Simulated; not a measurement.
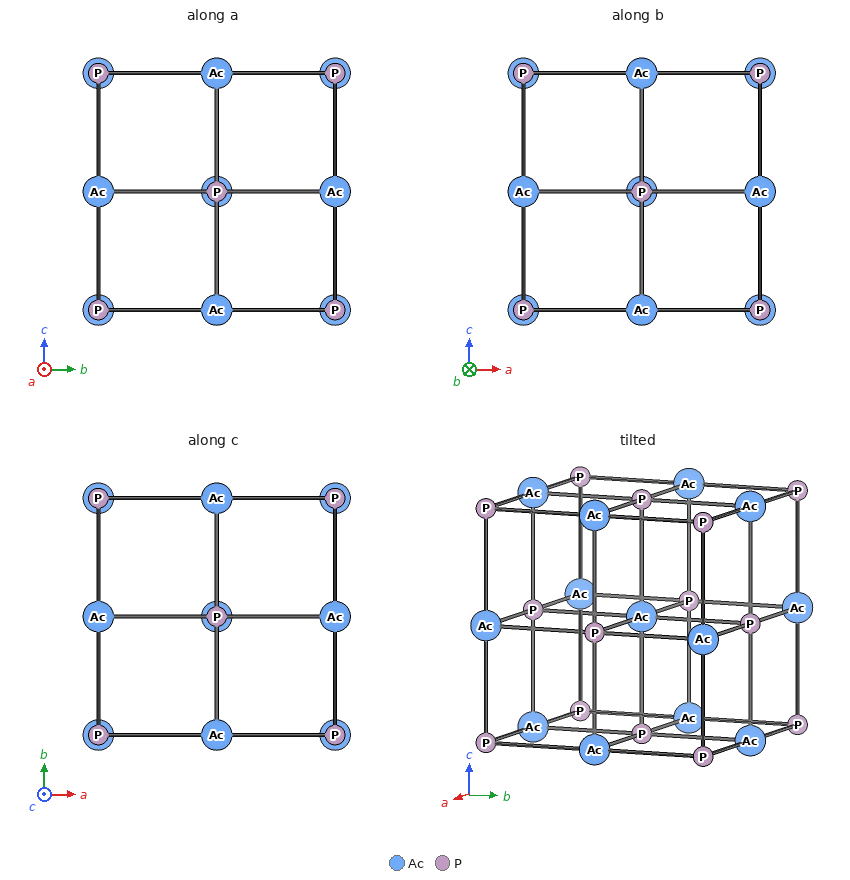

Crystal structure, ball-and-stick style, seen along the a axis, along the b axis, along the c axis and slightly off an axis. The conventional unit cell is outlined; an atom on or near a face, edge or corner is repeated at each equivalent position.

Lattice parameters: a = 6.4538 Å, b = 6.4538 Å, c = 6.4538 Å, α = 90.000°, β = 90.000°, γ = 90.000°.

Transcribe the picture into a CIF with its space group and independent sites.

Answer.
```cif
data_structure
_symmetry_space_group_name_H-M 'F m -3 m'
_symmetry_Int_Tables_number 225
_cell_length_a 6.4538
_cell_length_b 6.4538
_cell_length_c 6.4538
_cell_angle_alpha 90.000
_cell_angle_beta 90.000
_cell_angle_gamma 90.000
_cell_volume 268.81
loop_
_atom_site_label
_atom_site_type_symbol
_atom_site_symmetry_multiplicity
_atom_site_Wyckoff_symbol
_atom_site_fract_x
_atom_site_fract_y
_atom_site_fract_z
_atom_site_occupancy
Ac1 Ac 4 b 0.5000 0.0000 0.0000 1
P1 P 4 a 0.0000 0.0000 0.0000 1
```

It goes back to a structure type filled with these elements by a generator (whether the compound takes this form wasn't checked). Earlier steps of the study may have refined or changed the cell and positions. It was run through an electronic-structure code as a DFT input.

At this level of theory the cell isn't at rest (stretched, at -4 GPa), so its distances can differ from those at equilibrium, the more so the softer the solid.

Time and hardware: a run of the PBE single point behind this (2 atoms in its input) took 2.9 s on 2 threads of Arm Neoverse V1, with a peak memory of 0.48 GiB. Command: `dft run input.yaml --threads 2 --pin off --max-ram 3072MiB --backend cpu --events-out ev --progress --plain --runs-dir out`. The host was shared, and the program was a development build.
